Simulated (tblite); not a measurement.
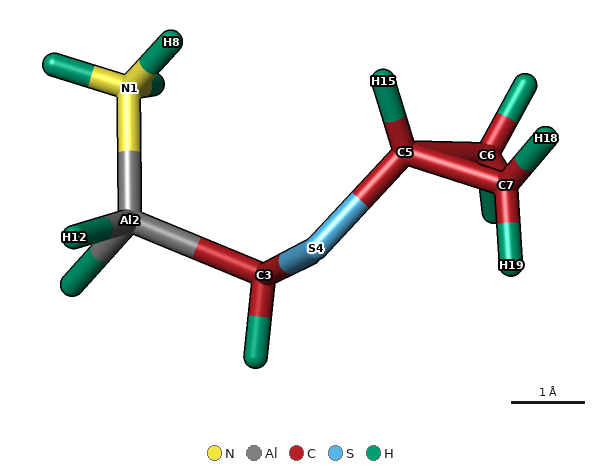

*The input geometry (stick view, seen at a tilt; atoms are numbered from 1 in the order of the input). Sticks mark near contacts.*

**Geometry relaxation, with input and output: C₄H₁₂AlNS (part 1 of 4)**

- system: C₄H₁₂AlNS, SMILES [NH3+][AlH2-][CH2]SC1CC1
- method: GFN2-xTB geometry optimisation, gas phase (tblite 0.8.0)

It belongs to a series of runs on one base structure; here: H on S replaced by cPr.

## The input
```
{"job": {"kind": "relax", "xc": "GFN2-xTB", "basis": "xTB"}, "charge": 0, "multiplicity": 1}
N     -2.728100     1.004300     0.644400
Al    -2.408500    -0.746500    -0.001800
C     -0.599800    -0.958100    -0.817300
S      0.605900    -1.306700     0.454100
C      1.656100     0.082000     0.888200
C      2.360600     0.867100    -0.185600
C      3.127400    -0.151500     0.607400
H     -2.011100     1.343900     1.340800
H     -2.772800     1.645300    -0.173100
H     -3.711800     1.020500     1.061300
H     -3.471600    -1.105900    -1.141300
H     -2.615400    -1.867100     1.149200
H     -0.342900    -0.109800    -1.462700
H     -0.653600    -1.869100    -1.469300
H      1.457900     0.589900     1.849900
H      2.688100     1.916400     0.021200
H      2.229000     0.646800    -1.247400
H      3.845300     0.139500     1.387000
H      3.335500    -1.131500     0.117900
```

The first line tells a small driver script what to run in tblite; the rest is the geometry in Å.

Launch command:
```bash
OMP_NUM_THREADS=1 python <driver script> task.json out
```

## The program's output
```
step      E/eV     max force
  0    -594.39615    3.154
  1    -594.75048    2.156
  2    -594.95859    0.918
  3    -595.02355    0.697
  4    -595.08722    0.609
  5    -595.12203    0.440
  6    -595.14868    0.438
  7    -595.16390    0.316
  8    -595.17501    0.238
  9    -595.18546    0.300
 10    -595.19677    0.334
 11    -595.20745    0.297
 12    -595.21842    0.240
 13    -595.22918    0.286
 14    -595.23830    0.284
 15    -595.24473    0.195
 16    -595.24907    0.155
 17    -595.25278    0.133
 18    -595.25655    0.194
 19    -595.26063    0.213
 20    -595.26566    0.210
 21    -595.27239    0.278
 22    -595.28094    0.296
 23    -595.29004    0.249
 24    -595.29807    0.242
 25    -595.30391    0.167
 26    -595.30816    0.152
 27    -595.31146    0.138
 28    -595.31415    0.133
 29    -595.31639    0.121
 30    -595.31830    0.100
 31    -595.31997    0.108
 32    -595.32128    0.112
 33    -595.32228    0.081
 34    -595.32311    0.075
 35    -595.32389    0.076
 36    -595.32480    0.125
 37    -595.32608    0.140
 38    -595.32772    0.111
 39    -595.32926    0.086
 40    -595.33033    0.075
 41    -595.33112    0.067
 42    -595.33185    0.066
 43    -595.33275    0.079
 44    -595.33409    0.120
 45    -595.33614    0.160
 46    -595.33881    0.181
 47    -595.34161    0.158
 48    -595.34402    0.117
 49    -595.34607    0.122
 50    -595.34848    0.167
 51    -595.35169    0.174
 52    -595.35507    0.138
 53    -595.35807    0.137
 54    -595.36075    0.174
 55    -595.36370    0.217
 56    -595.36672    0.177
 57    -595.36965    0.131
 58    -595.37149    0.100
 59    -595.37289    0.114
 60    -595.37460    0.131
 61    -595.37627    0.134
 62    -595.37734    0.123
 63    -595.37845    0.109
 64    -595.37954    0.117
 65    -595.38072    0.092
 66    -595.38182    0.083
 67    -595.38293    0.093
 68    -595.38410    0.096
 69    -595.38581    0.102
 70    -595.38755    0.102
 71    -595.38939    0.117
 72    -595.39151    0.147
 73    -595.39441    0.170
 74    -595.39906    0.210
 75    -595.40669    0.273
 76    -595.39099    0.610
 77    -595.41794    0.207
 78    -595.42363    0.155
 79    -595.42762    0.278
 80    -595.43452    0.157
 81    -595.43734    0.149
 82    -595.44476    0.188
 83    -595.45258    0.230
 84    -595.46291    0.157
 85    -595.46827    0.198
 86    -595.47256    0.144
 87    -595.47514    0.158
 88    -595.47842    0.118
 89    -595.48269    0.180
 90    -595.49112    0.273
 91    -595.49781    0.249
 92    -595.50481    0.277
 93    -595.51204    0.165
 94    -595.51943    0.184
 95    -595.52655    0.167
 96    -595.53089    0.180
 97    -595.53558    0.205
 98    -595.53884    0.119
 99    -595.54142    0.113
100    -595.54363    0.112
101    -595.54699    0.138
102    -595.54995    0.140
103    -595.55278    0.115
104    -595.55475    0.072
105    -595.55593    0.074
106    -595.55665    0.070
107    -595.55721    0.055
108    -595.55775    0.065
109    -595.55845    0.071
110    -595.55939    0.093
111    -595.56061    0.104
112    -595.56213    0.092
113    -595.56422    0.116
114    -595.56732    0.155
115    -595.57172    0.167
116    -595.57717    0.153
117    -595.58296    0.157
118    -595.58814    0.135
119    -595.59229    0.156
120    -595.59635    0.162
121    -595.60095    0.192
122    -595.60571    0.292
123    -595.61045    0.226
124    -595.61574    0.171
125    -595.61997    0.112
126    -595.62426    0.173
127    -595.62947    0.204
128    -595.63404    0.202
129    -595.63896    0.236
130    -595.64408    0.199
131    -595.64795    0.220
132    -595.65188    0.174
133    -595.65498    0.120
134    -595.65745    0.119
135    -595.65982    0.123
136    -595.66379    0.135
137    -595.66624    0.144
138    -595.66922    0.154
139    -595.67242    0.153
140    -595.67624    0.171
141    -595.67918    0.118
142    -595.68186    0.166
143    -595.68467    0.161
144    -595.68761    0.112
145    -595.69003    0.109
146    -595.69146    0.178
147    -595.69247    0.127
148    -595.69364    0.080
149    -595.69447    0.087
150    -595.69512    0.103
151    -595.69593    0.074
152    -595.69682    0.061
153    -595.69774    0.065
154    -595.69870    0.064
155    -595.69980    0.101
156    -595.70037    0.101
157    -595.70137    0.076
158    -595.70196    0.072
159    -595.70311    0.092
160    -595.70380    0.110
161    -595.70515    0.116
162    -595.70621    0.080
163    -595.70659    0.041
164    -595.70687    0.028
165    -595.70701    0.034
166    -595.70710    0.034
167    -595.70717    0.019
168    -595.70724    0.014
169    -595.70733    0.019
170    -595.70739    0.023
171    -595.70753    0.032
172    -595.70770    0.035
173    -595.70794    0.033
174    -595.70815    0.031
175    -595.70831    0.026
176    -595.70845    0.029
177    -595.70862    0.038
178    -595.70887    0.047
179    -595.70920    0.043
180    -595.70960    0.043
181    -595.71002    0.039
182    -595.71044    0.049
183    -595.71077    0.032
184    -595.71094    0.023
185    -595.71104    0.031
186    -595.71112    0.027
187    -595.71124    0.032
188    -595.71140    0.030
189    -595.71157    0.026
190    -595.71175    0.027
191    -595.71196    0.033
192    -595.71223    0.037
193    -595.71250    0.043
194    -595.71273    0.031
195    -595.71291    0.029
196    -595.71308    0.029
197    -595.71323    0.024
198    -595.71340    0.022
199    -595.71352    0.021
200    -595.71359    0.016
201    -595.71364    0.016
202    -595.71367    0.009
```

## Trajectory as extended XYZ (Å, eV, eV/Å), 43 of the 203 frames kept, from step=0 to step=202
```
19
Properties=species:S:1:pos:R:3:forces:R:3 step=0 energy=-594.39615
N    -2.7281    1.0043    0.6444   -0.9420   1.4710   0.8970
Al   -2.4085   -0.7465   -0.0018   -0.4350  -3.0920  -0.4440
C    -0.5998   -0.9581   -0.8173   -1.2290   0.7700  -1.0200
S     0.6059   -1.3067    0.4541    0.6270  -0.9720   0.9830
C     1.6561    0.0820    0.8882    0.5410   0.7680  -0.1100
C     2.3606    0.8671   -0.1856    1.0930   0.6310   0.2170
C     3.1274   -0.1515    0.6074   -0.0530  -0.9930   0.0400
H    -2.0111    1.3439    1.3408   -0.9450  -0.1810  -0.6730
H    -2.7728    1.6453   -0.1731    0.1940  -0.2160   0.5270
H    -3.7118    1.0205    1.0613    1.5110   0.0240  -0.3170
H    -3.4716   -1.1059   -1.1413    0.0350   0.6450   0.1360
H    -2.6154   -1.8671    1.1492    0.1040   0.8130   0.0690
H    -0.3429   -0.1098   -1.4627    0.7630  -0.1880  -0.1650
H    -0.6536   -1.8691   -1.4693    0.3070   0.6620   0.4510
H     1.4579    0.5899    1.8499   -0.2700  -0.2980  -0.6940
H     2.6881    1.9164    0.0212   -0.7250  -0.8550  -0.2610
H     2.2290    0.6468   -1.2474   -0.2610   0.1110   0.5090
H     3.8453    0.1395    1.3870   -0.3470  -0.0980  -0.6180
H     3.3355   -1.1315    0.1179    0.0310   0.9960   0.4710
19
Properties=species:S:1:pos:R:3:forces:R:3 step=5 energy=-595.12203
N    -2.7459    1.0116    0.6421   -0.1020  -0.0340   0.1030
Al   -2.4540   -0.9723   -0.0418    0.1100   0.4250  -0.0230
C    -0.6365   -0.8949   -0.8347    0.3000   0.0060  -0.0380
S     0.6168   -1.3407    0.4865   -0.1430   0.0410  -0.1390
C     1.6686    0.0863    0.8636    0.1360  -0.0620  -0.0110
C     2.4228    0.8589   -0.1820   -0.3350   0.0180   0.0610
C     3.1284   -0.1751    0.6215    0.0190   0.0070  -0.0500
H    -2.0641    1.3555    1.3241   -0.1070  -0.1260  -0.1560
H    -2.7551    1.6575   -0.1517   -0.0070  -0.1660   0.1530
H    -3.6681    1.0373    1.0853    0.2170   0.0120  -0.1270
H    -3.5078   -1.0400   -1.1493   -0.3490   0.0240  -0.1540
H    -2.6176   -1.8134    1.2129   -0.1040  -0.1100   0.4080
H    -0.2357   -0.1140   -1.4872    0.2490  -0.0130   0.1310
H    -0.6183   -1.8146   -1.4469    0.1020   0.0990  -0.0320
H     1.4148    0.5799    1.7931   -0.1720   0.0450  -0.0880
H     2.6362    1.9012    0.0123   -0.0780  -0.0160   0.0360
H     2.2009    0.6535   -1.2132    0.0110  -0.0780  -0.1850
H     3.8462    0.1366    1.3572    0.1230   0.0340   0.1320
H     3.3584   -1.1040    0.1311    0.1290  -0.1070  -0.0210
19
Properties=species:S:1:pos:R:3:forces:R:3 step=10 energy=-595.19677
N    -2.7503    0.9883    0.6443    0.0310  -0.0350  -0.0320
Al   -2.4557   -0.9393   -0.0404   -0.0430  -0.1350  -0.0470
C    -0.6050   -0.8734   -0.8473    0.0400   0.0150   0.0890
S     0.6079   -1.3543    0.4876   -0.0360  -0.0530   0.0070
C     1.6748    0.0645    0.8624   -0.1720  -0.0910  -0.0500
C     2.3925    0.8470   -0.1894    0.1020  -0.0830  -0.0490
C     3.1371   -0.1705    0.6168   -0.0410   0.0050   0.0580
H    -2.0661    1.3300    1.3136    0.1150  -0.0500   0.0990
H    -2.7548    1.6321   -0.1425    0.0020   0.0090  -0.1320
H    -3.6630    1.0362    1.0829   -0.1510  -0.0420   0.0790
H    -3.5775   -1.0171   -1.1600    0.1260   0.0510   0.2510
H    -2.6372   -1.7945    1.2827    0.0200   0.2650  -0.2030
H    -0.1391   -0.1028   -1.4674    0.0830   0.0220   0.0870
H    -0.5834   -1.7867   -1.4635    0.0220   0.0430  -0.1030
H     1.3684    0.5844    1.7616    0.0210  -0.0210   0.0050
H     2.5958    1.8886    0.0159   -0.1010   0.0280  -0.0280
H     2.1987    0.6391   -1.2307   -0.0050  -0.0470   0.0010
H     3.8557    0.1411    1.3597   -0.0220   0.0960  -0.0210
H     3.3914   -1.1033    0.1366    0.0090   0.0230  -0.0120
19
Properties=species:S:1:pos:R:3:forces:R:3 step=14 energy=-595.23830
N    -2.7560    0.9795    0.6508   -0.0190  -0.0440  -0.0240
Al   -2.4522   -0.9244   -0.0475    0.2520   0.0600  -0.1170
C    -0.5792   -0.8606   -0.8499    0.0510  -0.0660   0.0070
S     0.5987   -1.3894    0.4991   -0.0520  -0.0120  -0.0270
C     1.6554    0.0375    0.8506    0.0770   0.0040   0.0040
C     2.3812    0.8222   -0.2028   -0.1740   0.0340   0.0250
C     3.1286   -0.1686    0.6247    0.0060  -0.0200  -0.0050
H    -2.0465    1.2868    1.3183   -0.1670   0.0120  -0.0900
H    -2.7553    1.6017   -0.1575    0.0240   0.0160   0.1330
H    -3.6772    1.0215    1.0877    0.1910   0.0390  -0.0100
H    -3.5987   -0.9916   -1.1012   -0.0060   0.0090  -0.0100
H    -2.6467   -1.7102    1.2773    0.0370   0.0040   0.0700
H    -0.0509   -0.0866   -1.4203   -0.1190   0.0050   0.1080
H    -0.5510   -1.7508   -1.5041   -0.0120   0.0760  -0.0330
H     1.3395    0.5780    1.7370    0.0320  -0.0720  -0.0300
H     2.5348    1.8725    0.0082   -0.0360  -0.0100  -0.0710
H     2.2012    0.6122   -1.2457    0.0230  -0.0740  -0.0070
H     3.8474    0.1699    1.3547   -0.0710   0.0820   0.0630
H     3.4172   -1.0902    0.1434   -0.0360  -0.0430   0.0150
19
Properties=species:S:1:pos:R:3:forces:R:3 step=19 energy=-595.26063
N    -2.7529    0.9614    0.6411    0.0300   0.1250   0.0280
Al   -2.4124   -0.9119   -0.0631   -0.1840  -0.0760   0.0750
C    -0.5574   -0.8660   -0.8525    0.0580  -0.0160   0.0280
S     0.5934   -1.4176    0.5090   -0.0140  -0.0030  -0.0860
C     1.6496    0.0144    0.8474   -0.0770  -0.0130  -0.0100
C     2.3521    0.8074   -0.2110    0.0100  -0.0380  -0.0300
C     3.1224   -0.1628    0.6238   -0.0250  -0.0090   0.0470
H    -2.0583    1.2735    1.3138    0.1100   0.0240   0.0540
H    -2.7508    1.6044   -0.1462   -0.0100   0.0790  -0.0370
H    -3.6603    1.0182    1.0945   -0.0660  -0.0630  -0.0220
H    -3.6009   -0.9760   -1.0763    0.0800  -0.0010  -0.0550
H    -2.6307   -1.6614    1.2849    0.1020  -0.0200   0.0410
H    -0.0337   -0.0619   -1.3743   -0.0190   0.0600   0.0020
H    -0.5322   -1.7227   -1.5444    0.0850   0.0010  -0.0540
H     1.3313    0.5562    1.7280   -0.0230  -0.0140   0.0590
H     2.4896    1.8624   -0.0176   -0.0480   0.0080  -0.0390
H     2.2036    0.5761   -1.2531   -0.0630  -0.0650  -0.0470
H     3.8167    0.2031    1.3633    0.0120   0.0240   0.0350
H     3.4212   -1.0874    0.1556    0.0430  -0.0040   0.0100
19
Properties=species:S:1:pos:R:3:forces:R:3 step=24 energy=-595.29807
N    -2.7292    0.9904    0.6354    0.0210  -0.0380   0.0070
Al   -2.3958   -0.9202   -0.0535    0.2200   0.0970  -0.0300
C    -0.5269   -0.8814   -0.8658   -0.2030   0.0450  -0.0640
S     0.5939   -1.4739    0.4910   -0.0050   0.0310  -0.0690
C     1.6180   -0.0261    0.8440    0.0270  -0.0100   0.0060
C     2.2985    0.7613   -0.2376   -0.0090  -0.0250   0.0520
C     3.0978   -0.1518    0.6385    0.0000  -0.0010   0.0040
H    -2.0374    1.2776    1.3253   -0.0140   0.0290  -0.0290
H    -2.7464    1.6676   -0.1249   -0.0070   0.0100   0.0730
H    -3.6412    0.9850    1.0885    0.0600   0.0170  -0.0510
H    -3.5658   -0.9562   -1.0879    0.0020  -0.0680   0.0420
H    -2.5376   -1.6078    1.3400   -0.0340  -0.0320  -0.0190
H    -0.0437    0.0097   -1.2879   -0.0640  -0.1340   0.0430
H    -0.4467   -1.6646   -1.6389    0.0820   0.1230   0.0620
H     1.3026    0.5005    1.7385   -0.1030   0.0280  -0.1230
H     2.3835    1.8325   -0.0973   -0.0070  -0.0880  -0.0100
H     2.1710    0.4720   -1.2730   -0.0580  -0.0180   0.1180
H     3.7489    0.2688    1.3913    0.0380  -0.0320  -0.0700
H     3.4467   -1.0741    0.1973    0.0530   0.0650   0.0560
19
Properties=species:S:1:pos:R:3:forces:R:3 step=29 energy=-595.31639
N    -2.7056    0.9977    0.6293    0.0080   0.0650   0.0200
Al   -2.3573   -0.9069   -0.0486   -0.0520  -0.0360  -0.0020
C    -0.5248   -0.8807   -0.8845    0.1170  -0.0060   0.0320
S     0.5877   -1.5124    0.4670   -0.0190  -0.0040  -0.0200
C     1.5981   -0.0629    0.8422    0.0040   0.0230   0.0070
C     2.2622    0.7222   -0.2471   -0.0400  -0.0010  -0.0100
C     3.0825   -0.1439    0.6513    0.0050  -0.0300   0.0410
H    -2.0242    1.2824    1.3304   -0.0030   0.0180   0.0070
H    -2.7434    1.7073   -0.0992    0.0240   0.0040  -0.0050
H    -3.6190    0.9634    1.0777    0.0430  -0.0280  -0.0070
H    -3.5411   -0.9580   -1.0673   -0.0040  -0.0590   0.0520
H    -2.4884   -1.5648    1.3619   -0.0250  -0.0260  -0.0120
H    -0.0504    0.0425   -1.2223   -0.0170   0.0920  -0.0560
H    -0.3748   -1.5992   -1.6992   -0.0470  -0.0100  -0.0370
H     1.2487    0.4751    1.7146   -0.0740   0.0220  -0.0260
H     2.3072    1.7970   -0.1468    0.0300   0.0140   0.0420
H     2.1363    0.3938   -1.2667   -0.0060  -0.0340  -0.0490
H     3.7163    0.3112    1.3950    0.0450   0.0430   0.0350
H     3.4801   -1.0545    0.2350    0.0120  -0.0470  -0.0130
19
Properties=species:S:1:pos:R:3:forces:R:3 step=34 energy=-595.32311
N    -2.6936    1.0084    0.6300    0.0280  -0.0250  -0.0130
Al   -2.3534   -0.9127   -0.0461   -0.0020  -0.0130   0.0150
C    -0.5193   -0.8735   -0.8880   -0.0220   0.0350  -0.0530
S     0.5897   -1.5119    0.4586    0.0130   0.0040  -0.0270
C     1.5965   -0.0622    0.8453   -0.0170  -0.0070  -0.0090
C     2.2609    0.7158   -0.2460    0.0510  -0.0050  -0.0070
C     3.0830   -0.1467    0.6603   -0.0170   0.0220  -0.0100
H    -2.0207    1.2982    1.3362    0.0160   0.0190   0.0140
H    -2.7363    1.7198   -0.0962    0.0130   0.0000   0.0000
H    -3.6070    0.9553    1.0740    0.0010  -0.0080   0.0010
H    -3.5405   -0.9857   -1.0532   -0.0270  -0.0320   0.0190
H    -2.4942   -1.5805    1.3580   -0.0020  -0.0010   0.0020
H    -0.0663    0.0606   -1.2366    0.0190  -0.0300   0.0170
H    -0.3798   -1.5921   -1.7070   -0.0170   0.0370   0.0050
H     1.2174    0.4843    1.7001    0.0280  -0.0020   0.0170
H     2.3156    1.7908   -0.1390   -0.0010  -0.0230  -0.0230
H     2.1278    0.3824   -1.2651    0.0410   0.0210   0.0140
H     3.7262    0.3175    1.3949   -0.0520  -0.0040  -0.0150
H     3.4841   -1.0586    0.2430   -0.0520   0.0110   0.0530
```

Cost: the GFN2-xTB geometry optimisation behind this (19 atoms in its input) needed 1.4 s (wall time) on one thread of Arm Neoverse V2, with a peak memory of 0.18 GiB. The host was shared with other jobs.
